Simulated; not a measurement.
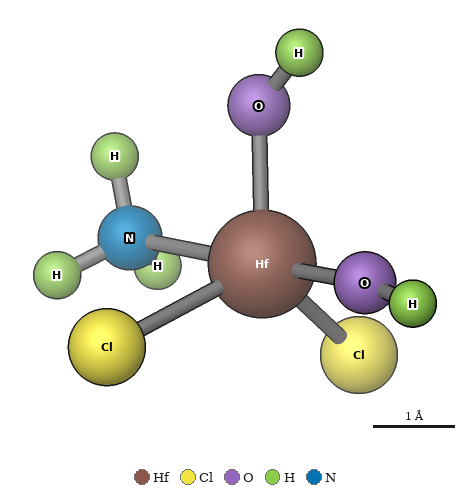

**Figure 1.** The starting structure (ball-and-stick view, seen at a tilt). Sticks mark near contacts. Bond lengths as drawn: Cl–Hf 2.42 Å, Hf–N 2.45 Å, Hf–O 1.93 to 1.96 Å, H–N 1.03 Å and H–O 0.97 Å.

**Molecular dynamics of HfNH₅Cl₂O₂ (part 1 of 2)**

System: HfNH₅Cl₂O₂.
Method: RKS PBE/def2-SVP.

It belongs to a series of runs on one base structure; here: dynamics from the highest image of the converged band.

**The input**
```yaml
crystal:
  periodic: [false, false, false]
  atoms:
    - { symbol: Hf, position_ang: [-0.237096, -0.264137, 0.132441] }
    - { symbol: Cl, position_ang: [0.502015, -0.197578, 2.434291] }
    - { symbol: O, position_ang: [1.471067, -0.048664, -0.72986] }
    - { symbol: H, position_ang: [2.374637, -0.048536, -1.070376] }
    - { symbol: O, position_ang: [-1.164282, 1.342138, -0.513163] }
    - { symbol: H, position_ang: [-0.839541, 2.033774, -1.113599] }
    - { symbol: Cl, position_ang: [-0.926559, -2.342756, -0.888819] }
    - { symbol: "N", position_ang: [-2.411473, -0.502936, 1.238481] }
    - { symbol: H, position_ang: [-2.944691, -1.311798, 0.88978] }
    - { symbol: H, position_ang: [-2.97849, 0.337518, 1.0549] }
    - { symbol: H, position_ang: [-2.336785, -0.602226, 2.260124] }
basis:
  gaussian: { orbitals: def2-SVP }
hamiltonian:
  xc: pbe
md:
  timestep: 0.5
  n_steps: 104
  ensemble: nve
  temperature: 100.0
  initial_velocities: maxwell_boltzmann
  seed: 11361
```

Run on 4 threads of Intel Xeon @ 2.50GHz (Skylake/Cascade Lake), 12 GiB of memory available, shared host.

Run as:
```bash
dft run input.yaml --threads 4 --pin off --max-ram 5120MiB --backend cpu --events-out ev --progress --plain --runs-dir out
```

**What the program printed**
```
Engine: dft, x86_64-unknown-linux-gnu
Functional definition: PBE
  parameter kappa = 0.804
  parameter beta = 0.06672455060314922
  exchange = pbe_x(kappa = kappa, mu = beta*pi^2/3)
  correlation = pbe_c(beta = beta)
1452 factors; their error is unknown
mean field evaluation 1: about -31981.2060 eV, gradient 9.8e1 eV
mean field evaluation 2: about -31800.1450 eV, gradient 2.9e2 eV
mean field evaluation 4: about -31997.2906 eV, gradient 2.6e1 eV
mean field evaluation 8: about -31998.6863 eV, gradient 4.3e-1 eV
mean field evaluation 16: about -31998.5903 eV, gradient 2.3e-3 eV
mean field -31998.59034687 eV, -1175.9265058241 hartree, gradient 1.3e-5 eV, S^2 0.000000; 0 other end points of the search recorded, 0 dependent functions left out
the calculation of the forces begins
reference -31998.59043194 eV, -1175.9265089504 hartree; 37, 37 occupied and 98, 98 virtual orbitals, 1452 factors
md step     0: t =     0.00 fs  T =   100.0 K  F+E_penalty+E_count = -31998.59034687 eV  E_kin = 0.116334 eV  conserved = -31998.47401288 eV  (31 SCF iters)
these checks for a lower state are left out or cut short: starts, cluster_reference, orbital_swaps, neighbouring_geometries, increment
1452 factors; their error is unknown
mean field -31998.58893890 eV, -1175.9264540819 hartree, gradient 1.5e-5 eV, S^2 0.000000; 0 other end points of the search recorded, 0 dependent functions left out
the calculation of the forces begins
reference -31998.58902398 eV, -1175.9264572088 hartree; 37, 37 occupied and 98, 98 virtual orbitals, 1452 factors
md step     1: t =     0.50 fs  T =    98.8 K  F+E_penalty+E_count = -31998.58893890 eV  E_kin = 0.114951 eV  conserved = -31998.47398796 eV  (32 SCF iters)
[... from here on the SCF iterations and repeated set-up lines of each step are left out, up to the last step ...]
md step     2: t =     1.00 fs  T =    95.7 K  F+E_penalty+E_count = -31998.58530928 eV  E_kin = 0.111380 eV  conserved = -31998.47392915 eV  (31 SCF iters)
md step     3: t =     1.50 fs  T =    91.6 K  F+E_penalty+E_count = -31998.58036471 eV  E_kin = 0.106505 eV  conserved = -31998.47386008 eV  (31 SCF iters)
md step     4: t =     2.00 fs  T =    87.1 K  F+E_penalty+E_count = -31998.57517027 eV  E_kin = 0.101361 eV  conserved = -31998.47380948 eV  (31 SCF iters)
md step     5: t =     2.50 fs  T =    83.1 K  F+E_penalty+E_count = -31998.57051044 eV  E_kin = 0.096715 eV  conserved = -31998.47379571 eV  (31 SCF iters)
md step     6: t =     3.00 fs  T =    79.8 K  F+E_penalty+E_count = -31998.56660568 eV  E_kin = 0.092788 eV  conserved = -31998.47381756 eV  (31 SCF iters)
md step     7: t =     3.50 fs  T =    76.7 K  F+E_penalty+E_count = -31998.56313097 eV  E_kin = 0.089276 eV  conserved = -31998.47385546 eV  (31 SCF iters)
md step     8: t =     4.00 fs  T =    73.6 K  F+E_penalty+E_count = -31998.55951311 eV  E_kin = 0.085630 eV  conserved = -31998.47388335 eV  (32 SCF iters)
md step     9: t =     4.50 fs  T =    70.0 K  F+E_penalty+E_count = -31998.55532839 eV  E_kin = 0.081445 eV  conserved = -31998.47388304 eV  (32 SCF iters)
md step    10: t =     5.00 fs  T =    66.0 K  F+E_penalty+E_count = -31998.55058520 eV  E_kin = 0.076733 eV  conserved = -31998.47385206 eV  (32 SCF iters)
md step    11: t =     5.50 fs  T =    61.9 K  F+E_penalty+E_count = -31998.54576523 eV  E_kin = 0.071962 eV  conserved = -31998.47380313 eV  (31 SCF iters)
md step    12: t =     6.00 fs  T =    58.3 K  F+E_penalty+E_count = -31998.54163008 eV  E_kin = 0.067873 eV  conserved = -31998.47375659 eV  (32 SCF iters)
md step    13: t =     6.50 fs  T =    56.0 K  F+E_penalty+E_count = -31998.53890406 eV  E_kin = 0.065173 eV  conserved = -31998.47373149 eV  (32 SCF iters)
md step    14: t =     7.00 fs  T =    55.2 K  F+E_penalty+E_count = -31998.53797517 eV  E_kin = 0.064237 eV  conserved = -31998.47373820 eV  (32 SCF iters)
md step    15: t =     7.50 fs  T =    55.8 K  F+E_penalty+E_count = -31998.53873170 eV  E_kin = 0.064957 eV  conserved = -31998.47377491 eV  (32 SCF iters)
md step    16: t =     8.00 fs  T =    57.4 K  F+E_penalty+E_count = -31998.54059132 eV  E_kin = 0.066763 eV  conserved = -31998.47382847 eV  (32 SCF iters)
md step    17: t =     8.50 fs  T =    59.2 K  F+E_penalty+E_count = -31998.54270843 eV  E_kin = 0.068829 eV  conserved = -31998.47387939 eV  (32 SCF iters)
md step    18: t =     9.00 fs  T =    60.5 K  F+E_penalty+E_count = -31998.54428036 eV  E_kin = 0.070371 eV  conserved = -31998.47390957 eV  (32 SCF iters)
md step    19: t =     9.50 fs  T =    61.0 K  F+E_penalty+E_count = -31998.54483031 eV  E_kin = 0.070920 eV  conserved = -31998.47390991 eV  (32 SCF iters)
md step    20: t =    10.00 fs  T =    60.6 K  F+E_penalty+E_count = -31998.54434784 eV  E_kin = 0.070463 eV  conserved = -31998.47388454 eV  (32 SCF iters)
md step    21: t =    10.50 fs  T =    59.6 K  F+E_penalty+E_count = -31998.54322370 eV  E_kin = 0.069375 eV  conserved = -31998.47384887 eV  (32 SCF iters)
md step    22: t =    11.00 fs  T =    58.6 K  F+E_penalty+E_count = -31998.54201072 eV  E_kin = 0.068189 eV  conserved = -31998.47382197 eV  (32 SCF iters)
md step    23: t =    11.50 fs  T =    57.9 K  F+E_penalty+E_count = -31998.54112908 eV  E_kin = 0.067312 eV  conserved = -31998.47381702 eV  (32 SCF iters)
md step    24: t =    12.00 fs  T =    57.4 K  F+E_penalty+E_count = -31998.54066233 eV  E_kin = 0.066827 eV  conserved = -31998.47383509 eV  (32 SCF iters)
md step    25: t =    12.50 fs  T =    57.1 K  F+E_penalty+E_count = -31998.54034032 eV  E_kin = 0.066475 eV  conserved = -31998.47386525 eV  (32 SCF iters)
md step    26: t =    13.00 fs  T =    56.6 K  F+E_penalty+E_count = -31998.53970612 eV  E_kin = 0.065815 eV  conserved = -31998.47389116 eV  (32 SCF iters)
md step    27: t =    13.50 fs  T =    55.4 K  F+E_penalty+E_count = -31998.53836885 eV  E_kin = 0.064470 eV  conserved = -31998.47389895 eV  (32 SCF iters)
md step    28: t =    14.00 fs  T =    53.6 K  F+E_penalty+E_count = -31998.53621280 eV  E_kin = 0.062328 eV  conserved = -31998.47388469 eV  (32 SCF iters)
md step    29: t =    14.50 fs  T =    51.2 K  F+E_penalty+E_count = -31998.53346172 eV  E_kin = 0.059607 eV  conserved = -31998.47385467 eV  (32 SCF iters)
md step    30: t =    15.00 fs  T =    48.8 K  F+E_penalty+E_count = -31998.53058366 eV  E_kin = 0.056762 eV  conserved = -31998.47382155 eV  (32 SCF iters)
md step    31: t =    15.50 fs  T =    46.7 K  F+E_penalty+E_count = -31998.52809578 eV  E_kin = 0.054298 eV  conserved = -31998.47379820 eV  (32 SCF iters)
md step    32: t =    16.00 fs  T =    45.2 K  F+E_penalty+E_count = -31998.52636540 eV  E_kin = 0.052573 eV  conserved = -31998.47379199 eV  (32 SCF iters)
md step    33: t =    16.50 fs  T =    44.4 K  F+E_penalty+E_count = -31998.52549349 eV  E_kin = 0.051691 eV  conserved = -31998.47380274 eV  (32 SCF iters)
md step    34: t =    17.00 fs  T =    44.3 K  F+E_penalty+E_count = -31998.52531673 eV  E_kin = 0.051493 eV  conserved = -31998.47382386 eV  (32 SCF iters)
md step    35: t =    17.50 fs  T =    44.4 K  F+E_penalty+E_count = -31998.52550793 eV  E_kin = 0.051661 eV  conserved = -31998.47384657 eV  (32 SCF iters)
md step    36: t =    18.00 fs  T =    44.6 K  F+E_penalty+E_count = -31998.52571192 eV  E_kin = 0.051848 eV  conserved = -31998.47386419 eV  (32 SCF iters)
md step    37: t =    18.50 fs  T =    44.5 K  F+E_penalty+E_count = -31998.52564970 eV  E_kin = 0.051775 eV  conserved = -31998.47387462 eV  (31 SCF iters)
md step    38: t =    19.00 fs  T =    44.1 K  F+E_penalty+E_count = -31998.52515634 eV  E_kin = 0.051278 eV  conserved = -31998.47387870 eV  (32 SCF iters)
md step    39: t =    19.50 fs  T =    43.2 K  F+E_penalty+E_count = -31998.52417034 eV  E_kin = 0.050293 eV  conserved = -31998.47387757 eV  (32 SCF iters)
md step    40: t =    20.00 fs  T =    42.0 K  F+E_penalty+E_count = -31998.52271511 eV  E_kin = 0.048844 eV  conserved = -31998.47387136 eV  (32 SCF iters)
md step    41: t =    20.50 fs  T =    40.4 K  F+E_penalty+E_count = -31998.52089446 eV  E_kin = 0.047034 eV  conserved = -31998.47386019 eV  (33 SCF iters)
md step    42: t =    21.00 fs  T =    38.7 K  F+E_penalty+E_count = -31998.51888574 eV  E_kin = 0.045039 eV  conserved = -31998.47384640 eV  (33 SCF iters)
md step    43: t =    21.50 fs  T =    37.0 K  F+E_penalty+E_count = -31998.51690205 eV  E_kin = 0.043067 eV  conserved = -31998.47383460 eV  (32 SCF iters)
md step    44: t =    22.00 fs  T =    35.5 K  F+E_penalty+E_count = -31998.51512468 eV  E_kin = 0.041296 eV  conserved = -31998.47382864 eV  (33 SCF iters)
md step    45: t =    22.50 fs  T =    34.2 K  F+E_penalty+E_count = -31998.51364496 eV  E_kin = 0.039816 eV  conserved = -31998.47382926 eV  (33 SCF iters)
md step    46: t =    23.00 fs  T =    33.2 K  F+E_penalty+E_count = -31998.51245300 eV  E_kin = 0.038619 eV  conserved = -31998.47383359 eV  (33 SCF iters)
md step    47: t =    23.50 fs  T =    32.4 K  F+E_penalty+E_count = -31998.51147913 eV  E_kin = 0.037642 eV  conserved = -31998.47383749 eV  (32 SCF iters)
md step    48: t =    24.00 fs  T =    31.7 K  F+E_penalty+E_count = -31998.51065850 eV  E_kin = 0.036821 eV  conserved = -31998.47383749 eV  (32 SCF iters)
md step    49: t =    24.50 fs  T =    31.1 K  F+E_penalty+E_count = -31998.50998753 eV  E_kin = 0.036156 eV  conserved = -31998.47383161 eV  (32 SCF iters)
md step    50: t =    25.00 fs  T =    30.7 K  F+E_penalty+E_count = -31998.50955735 eV  E_kin = 0.035738 eV  conserved = -31998.47381956 eV  (32 SCF iters)
md step    51: t =    25.50 fs  T =    30.7 K  F+E_penalty+E_count = -31998.50956165 eV  E_kin = 0.035759 eV  conserved = -31998.47380244 eV  (32 SCF iters)
md step    52: t =    26.00 fs  T =    31.4 K  F+E_penalty+E_count = -31998.51027572 eV  E_kin = 0.036492 eV  conserved = -31998.47378409 eV  (32 SCF iters)
md step    53: t =    26.50 fs  T =    32.9 K  F+E_penalty+E_count = -31998.51199077 eV  E_kin = 0.038219 eV  conserved = -31998.47377175 eV  (32 SCF iters)
md step    54: t =    27.00 fs  T =    35.3 K  F+E_penalty+E_count = -31998.51489647 eV  E_kin = 0.041122 eV  conserved = -31998.47377442 eV  (32 SCF iters)
md step    55: t =    27.50 fs  T =    38.8 K  F+E_penalty+E_count = -31998.51894024 eV  E_kin = 0.045142 eV  conserved = -31998.47379816 eV  (32 SCF iters)
md step    56: t =    28.00 fs  T =    42.9 K  F+E_penalty+E_count = -31998.52373723 eV  E_kin = 0.049897 eV  conserved = -31998.47384049 eV  (32 SCF iters)
md step    57: t =    28.50 fs  T =    47.0 K  F+E_penalty+E_count = -31998.52861374 eV  E_kin = 0.054725 eV  conserved = -31998.47388852 eV  (32 SCF iters)
md step    58: t =    29.00 fs  T =    50.6 K  F+E_penalty+E_count = -31998.53280852 eV  E_kin = 0.058885 eV  conserved = -31998.47392387 eV  (32 SCF iters)
md step    59: t =    29.50 fs  T =    53.1 K  F+E_penalty+E_count = -31998.53575486 eV  E_kin = 0.061822 eV  conserved = -31998.47393266 eV  (32 SCF iters)
md step    60: t =    30.00 fs  T =    54.5 K  F+E_penalty+E_count = -31998.53729381 eV  E_kin = 0.063380 eV  conserved = -31998.47391375 eV  (32 SCF iters)
md step    61: t =    30.50 fs  T =    54.9 K  F+E_penalty+E_count = -31998.53769239 eV  E_kin = 0.063812 eV  conserved = -31998.47388016 eV  (32 SCF iters)
md step    62: t =    31.00 fs  T =    54.7 K  F+E_penalty+E_count = -31998.53744910 eV  E_kin = 0.063598 eV  conserved = -31998.47385150 eV  (32 SCF iters)
md step    63: t =    31.50 fs  T =    54.3 K  F+E_penalty+E_count = -31998.53699581 eV  E_kin = 0.063153 eV  conserved = -31998.47384309 eV  (32 SCF iters)
md step    64: t =    32.00 fs  T =    53.8 K  F+E_penalty+E_count = -31998.53646137 eV  E_kin = 0.062603 eV  conserved = -31998.47385828 eV  (31 SCF iters)
md step    65: t =    32.50 fs  T =    53.1 K  F+E_penalty+E_count = -31998.53561802 eV  E_kin = 0.061731 eV  conserved = -31998.47388737 eV  (32 SCF iters)
md step    66: t =    33.00 fs  T =    51.7 K  F+E_penalty+E_count = -31998.53402709 eV  E_kin = 0.060114 eV  conserved = -31998.47391328 eV  (32 SCF iters)
md step    67: t =    33.50 fs  T =    49.3 K  F+E_penalty+E_count = -31998.53130032 eV  E_kin = 0.057381 eV  conserved = -31998.47391977 eV  (32 SCF iters)
md step    68: t =    34.00 fs  T =    45.9 K  F+E_penalty+E_count = -31998.52735144 eV  E_kin = 0.053453 eV  conserved = -31998.47389829 eV  (32 SCF iters)
md step    69: t =    34.50 fs  T =    41.8 K  F+E_penalty+E_count = -31998.52252924 eV  E_kin = 0.048678 eV  conserved = -31998.47385155 eV  (32 SCF iters)
md step    70: t =    35.00 fs  T =    37.6 K  F+E_penalty+E_count = -31998.51757369 eV  E_kin = 0.043781 eV  conserved = -31998.47379319 eV  (32 SCF iters)
md step    71: t =    35.50 fs  T =    34.1 K  F+E_penalty+E_count = -31998.51340026 eV  E_kin = 0.039657 eV  conserved = -31998.47374362 eV  (32 SCF iters)
md step    72: t =    36.00 fs  T =    31.9 K  F+E_penalty+E_count = -31998.51078320 eV  E_kin = 0.037062 eV  conserved = -31998.47372149 eV  (32 SCF iters)
md step    73: t =    36.50 fs  T =    31.2 K  F+E_penalty+E_count = -31998.51006638 eV  E_kin = 0.036331 eV  conserved = -31998.47373513 eV  (32 SCF iters)
md step    74: t =    37.00 fs  T =    32.0 K  F+E_penalty+E_count = -31998.51103756 eV  E_kin = 0.037260 eV  conserved = -31998.47377735 eV  (32 SCF iters)
md step    75: t =    37.50 fs  T =    33.7 K  F+E_penalty+E_count = -31998.51304285 eV  E_kin = 0.039215 eV  conserved = -31998.47382768 eV  (33 SCF iters)
md step    76: t =    38.00 fs  T =    35.6 K  F+E_penalty+E_count = -31998.51530270 eV  E_kin = 0.041440 eV  conserved = -31998.47386268 eV  (33 SCF iters)
md step    77: t =    38.50 fs  T =    37.3 K  F+E_penalty+E_count = -31998.51727958 eV  E_kin = 0.043413 eV  conserved = -31998.47386640 eV  (33 SCF iters)
md step    78: t =    39.00 fs  T =    38.8 K  F+E_penalty+E_count = -31998.51892108 eV  E_kin = 0.045082 eV  conserved = -31998.47383906 eV  (33 SCF iters)
md step    79: t =    39.50 fs  T =    40.3 K  F+E_penalty+E_count = -31998.52065497 eV  E_kin = 0.046858 eV  conserved = -31998.47379678 eV  (33 SCF iters)
md step    80: t =    40.00 fs  T =    42.4 K  F+E_penalty+E_count = -31998.52313761 eV  E_kin = 0.049374 eV  conserved = -31998.47376396 eV  (32 SCF iters)
md step    81: t =    40.50 fs  T =    45.7 K  F+E_penalty+E_count = -31998.52687528 eV  E_kin = 0.053114 eV  conserved = -31998.47376139 eV  (32 SCF iters)
md step    82: t =    41.00 fs  T =    49.9 K  F+E_penalty+E_count = -31998.53190320 eV  E_kin = 0.058108 eV  conserved = -31998.47379563 eV  (32 SCF iters)
md step    83: t =    41.50 fs  T =    54.9 K  F+E_penalty+E_count = -31998.53768308 eV  E_kin = 0.063827 eV  conserved = -31998.47385571 eV  (32 SCF iters)
md step    84: t =    42.00 fs  T =    59.6 K  F+E_penalty+E_count = -31998.54327301 eV  E_kin = 0.069355 eV  conserved = -31998.47391818 eV  (31 SCF iters)
md step    85: t =    42.50 fs  T =    63.4 K  F+E_penalty+E_count = -31998.54769124 eV  E_kin = 0.073733 eV  conserved = -31998.47395820 eV  (32 SCF iters)
md step    86: t =    43.00 fs  T =    65.6 K  F+E_penalty+E_count = -31998.55030332 eV  E_kin = 0.076342 eV  conserved = -31998.47396087 eV  (32 SCF iters)
md step    87: t =    43.50 fs  T =    66.3 K  F+E_penalty+E_count = -31998.55105571 eV  E_kin = 0.077128 eV  conserved = -31998.47392775 eV  (31 SCF iters)
md step    88: t =    44.00 fs  T =    65.8 K  F+E_penalty+E_count = -31998.55045364 eV  E_kin = 0.076578 eV  conserved = -31998.47387582 eV  (31 SCF iters)
md step    89: t =    44.50 fs  T =    64.9 K  F+E_penalty+E_count = -31998.54930025 eV  E_kin = 0.075471 eV  conserved = -31998.47382912 eV  (32 SCF iters)
md step    90: t =    45.00 fs  T =    64.1 K  F+E_penalty+E_count = -31998.54832502 eV  E_kin = 0.074518 eV  conserved = -31998.47380724 eV  (32 SCF iters)
md step    91: t =    45.50 fs  T =    63.7 K  F+E_penalty+E_count = -31998.54787971 eV  E_kin = 0.074063 eV  conserved = -31998.47381625 eV  (32 SCF iters)
md step    92: t =    46.00 fs  T =    63.6 K  F+E_penalty+E_count = -31998.54784075 eV  E_kin = 0.073994 eV  conserved = -31998.47384721 eV  (32 SCF iters)
```

Timing: the PBE/def2-SVP dynamics run behind this (11 atoms in its input) took 5.3 min of wall time on 4 threads of Intel Xeon Platinum 8259CL (Skylake/Cascade Lake). The machine was shared, so the time is rough. The program was a development build.
